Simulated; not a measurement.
# Y on the V(110) surface

Y atoms on one face of a V(110) slab of four planes, one for every four atoms of the outermost plane. The atoms were relaxed with RPBE. Deeper planes are drawn paler.

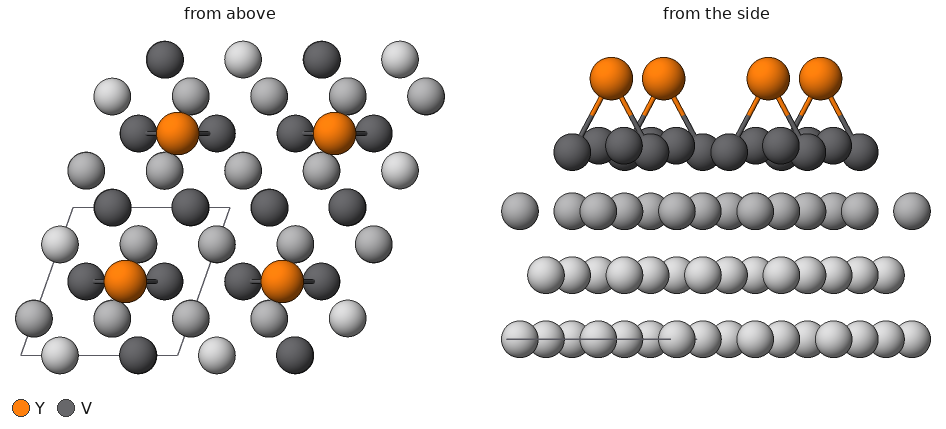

Each Y sits on a bridge between two atoms, 2.34 Å above the outermost plane of V, with Y–V distances of 2.77 Å. Whether another site would be lower in energy isn't told by this run.

Measured cost: 16 min on 4 threads of Arm Neoverse N1, shared host (relaxation of atoms and DOS, RPBE, YV16, 17 atoms, k-mesh 6×6×1, cutoff 420 eV).
